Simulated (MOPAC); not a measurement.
**CH7FO3SiTi (SMILES C[O][Ti]([OH])([F])[O][SiH3]) at PM7**

What is the vertical ionisation energy of CH7FO3SiTi at PM7? 

The calculation is run with MOPAC 23.2.5.

2 further runs of the same task are left out: 1 that didn't finish, 1 set aside as unsound or not needed.

**1. The structure to begin with**

The species is CH7FO3SiTi (14 atoms), meant as a singlet with charge 0. SMILES: `C[O][Ti]([OH])([F])[O][SiH3]`. The shape was relaxed beforehand at PM7. This is one conformer, not always the lowest.

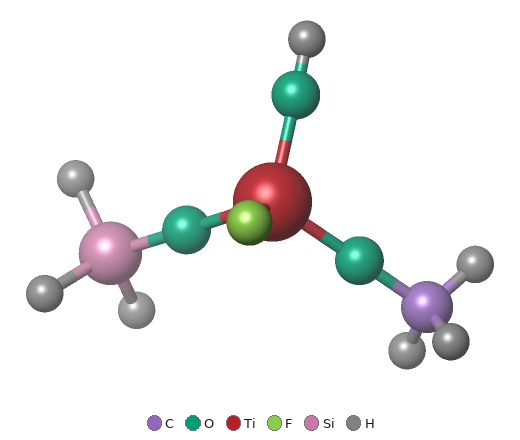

The structure, seen from a chosen angle (carbon purple, oxygen teal, titanium red, fluorine green, silicon pink, hydrogen grey).

**2. The harmonic vibrations at PM7**

File run.mop:

```
PM7 FORCE THERMO(200,600,200) AUX(PRECISION=6) THREADS=1
CH7FO3SiTi

C     -0.211192 +1    -0.763175 +1     2.598865 +1
O      0.312297 +1    -0.143040 +1     1.490220 +1
Ti     0.979141 +1     0.671304 +1     0.075357 +1
O      2.441082 +1    -0.213329 +1    -0.414021 +1
F      1.312248 +1     2.346635 +1     0.433356 +1
O     -0.242775 +1     0.499235 +1    -1.253479 +1
Si    -1.291847 +1     0.371636 +1    -2.430085 +1
H      0.417521 +1    -1.633631 +1     2.845412 +1
H     -1.238646 +1    -1.087393 +1     2.369480 +1
H     -0.214878 +1    -0.043777 +1     3.433938 +1
H      3.201610 +1    -0.658299 +1    -0.680658 +1
H     -1.798334 +1     1.686338 +1    -2.808235 +1
H     -0.676468 +1    -0.236637 +1    -3.604220 +1
H     -2.422108 +1    -0.455917 +1    -2.024902 +1
```

The run is started by

```
$ mopac run.mop
```

run.out:

```text
MOPAC v23.2.5
PM7 CALCULATION RESULTS
[...]
           Empirical Formula: C H7 O3 Ti F Si  =    14 atoms
      MOLECULAR POINT GROUP   :   C1
[...]
 DIPOLE           X         Y         Z       TOTAL
 POINT-CHG.    -2.147    -2.704    -1.505     3.767
 HYBRID         0.263     0.437     1.345     1.438
 SUM           -1.884    -2.267    -0.160     2.952
          GRADIENT NORM =   0.07343
[...]
         ENERGY IS NOT MEANINGFULL. ZERO POINT ENERGY PRINTED
[...]
 FREQUENCY           -11.09         Si 7 -- H 14         +32.2% (-99.9%)      0.0%
[...]
 FREQUENCY            29.56         C  1 -- H  8         +33.2% (999.0%)      0.0%
[...]
 FREQUENCY          2641.73         C  1 -- H 10         +65.5% ( 83.5%)     99.7%
[...]
 FREQUENCY          2642.71         C  1 -- H  9         +52.9% ( 75.0%)     98.5%
[...]
 FREQUENCY          2732.29         C  1 -- H  9         +34.1% ( 56.0%)     96.5%
[...]
 FREQUENCY          2796.16         O  4 -- H 11         +99.5% (100.0%)    100.0%
[...]
   TEMP. (K)   PARTITION FUNCTION   H.O.F.    ENTHALPY  HEAT CAPACITY ENTROPY
                                   KCAL/MOL   CAL/MOLE    CAL/K/MOL  CAL/K/MOL
 298.00  VIB.     0.1454D+06                  5638.4617    31.6953    42.5438
         ROT.     0.6875D+06                   888.2803     2.9808    29.6904
         INT.     0.9998D+11                  6526.7420    34.6761    72.2342
         TRA.     0.1994D+28                  1480.4672     4.9680    41.1547
         TOT.                     -358.917    8007.2091    39.6441   113.3889
 200.00  VIB.     0.5208D+04                  2893.6666    24.1750    31.4746
         ROT.     0.3780D+06                   596.1613     2.9808    28.5017
[...]
           FORCE CONSTANT IN CARTESIAN COORDINATES (Millidynes/A)
    ATOM   CHEMICAL       X               Y               Z
   NUMBER   SYMBOL  FORCE CONSTANT  FORCE CONSTANT  FORCE CONSTANT
      1       C        7.986256        6.225337        6.214225
      2       O       10.199063        1.004595        1.009412
      3      Ti        5.638870        5.382802        5.090014
      4       O        1.279462        4.235660        2.859840
      5       F        0.501701        2.645826        0.419764
      6       O        1.268458        0.880275        6.468137
      7      Si        5.020050        4.925326        6.315394
      8       H        1.209927        2.493496        1.668315
      9       H        1.212124        0.612791        3.550659
     10       H        1.206603        3.138003        1.023008
[...]
 * JOB ENDED NORMALLY *
[...]
```

Run time: 0.38 s. Hardware: 1 thread of Intel Xeon 6975P-C (Granite Rapids), shared host.

**3. The doublet cation: the energy at PM7**

File input.mop:

```
PM7 1SCF CHARGE=1 DOUBLET DISP UHF AUX(PRECISION=6) T=10M THREADS=1
CH7FO3SiTi, PM7

C     -0.211192 +1    -0.763175 +1     2.598865 +1
O      0.312297 +1    -0.143040 +1     1.490220 +1
Ti     0.979141 +1     0.671304 +1     0.075357 +1
O      2.441082 +1    -0.213329 +1    -0.414021 +1
F      1.312248 +1     2.346635 +1     0.433356 +1
O     -0.242775 +1     0.499235 +1    -1.253479 +1
Si    -1.291847 +1     0.371636 +1    -2.430085 +1
H      0.417521 +1    -1.633631 +1     2.845412 +1
H     -1.238646 +1    -1.087393 +1     2.369480 +1
H     -0.214878 +1    -0.043777 +1     3.433938 +1
H      3.201610 +1    -0.658299 +1    -0.680658 +1
H     -1.798334 +1     1.686338 +1    -2.808235 +1
H     -0.676468 +1    -0.236637 +1    -3.604220 +1
H     -2.422108 +1    -0.455917 +1    -2.024902 +1
```

The run is started by

```
$ mopac input.mop
```

input.out, shortened:

```text
MOPAC v23.2.5
PM7 CALCULATION RESULTS
[...]
           Empirical Formula: C H7 O3 Ti F Si  =    14 atoms
      MOLECULAR POINT GROUP   :   C1
[...]
     SCF FIELD WAS ACHIEVED
[...]
                              SUM =       -124.05525 KCAL/MOL = FINAL HEAT OF FORMATION
          TOTAL ENERGY            =      -1747.22404 EV
          ELECTRONIC ENERGY       =      -5697.58857 EV
          CORE-CORE REPULSION     =       3950.36453 EV
          COSMO AREA              =        178.31 SQUARE ANGSTROMS
          COSMO VOLUME            =        175.52 CUBIC ANGSTROMS
          IONIZATION POTENTIAL    =         15.188096 EV
          ALPHA SOMO LUMO (EV)    =        -15.242 -4.931
          BETA  SOMO LUMO (EV)    =        -15.188 -9.536
          NO. OF ALPHA ELECTRONS  =         22
          NO. OF BETA  ELECTRONS  =         21
          MOLECULAR WEIGHT        =        162.0484         POINT GROUP:  C1
[...]
                             CARTESIAN COORDINATES
   1    C       -0.211192000    -0.763175000     2.598865000
[...]
              NET ATOMIC CHARGES AND DIPOLE CONTRIBUTIONS
  ATOM NO.   TYPE          CHARGE      No. of ELECS.   s-Pop       p-Pop       d-Pop
    1          C          -0.152301        4.1523     1.11030     3.04200
    2          O          -0.059899        6.0599     1.69697     4.36293
    3         Ti           1.084416        2.9156     0.38985     0.37646     2.14927
    4          O          -0.514432        6.5144     1.61616     4.89827
    5          F          -0.328573        7.3286     1.90683     5.42175
    6          O          -0.512689        6.5127     1.61638     4.89630
    7         Si           0.214203        3.7858     0.90988     2.67990     0.19602
    8          H           0.220951        0.7790     0.77905
    9          H           0.250935        0.7491     0.74907
   10          H           0.201123        0.7989     0.79888
   11          H           0.392343        0.6077     0.60766
   12          H           0.074938        0.9251     0.92506
[...]
 DIPOLE           X         Y         Z       TOTAL
 POINT-CHG.    -2.531    -6.162     4.938     8.292
 HYBRID         1.071     0.400     0.907     1.460
 SUM           -1.460    -5.762     5.845     8.336
[...]
                    (S**2)  =    0.765464
[...]
 * JOB ENDED NORMALLY *
[...]
```

It took 0.08 s on 1 thread of Intel Xeon 6975P-C (Granite Rapids), shared host.

**4. Summary of results**

Level: PM7.

| quantity | value |
| --- | --- |
| run 2, PM7: heat of formation | -358.9 kcal/mol |
| run 2, PM7: lowest harmonic wavenumber | 11i cm⁻¹ (imaginary) |
| run 2, PM7: highest harmonic wavenumber | 2796 cm⁻¹ |
| doublet cation: total energy | -64.20930 Eh |
| doublet cation: HOMO energy (over α and β) | -15.19 eV |
| doublet cation: LUMO energy (over α and β) | -9.54 eV |
| doublet cation: dispersion energy | -3.32 kJ/mol |
| doublet cation: heat of formation | -124.1 kcal/mol |
| doublet cation: ⟨S²⟩ | 0.765 |
| vertical ionisation energy (to the doublet cation) | 10.185 eV |

In words: The vertical ionisation energy comes to 10.18 eV (235 kcal/mol). 1 mode is imaginary (lowest 11i cm⁻¹); so small a value may be numerical noise or a very soft motion.
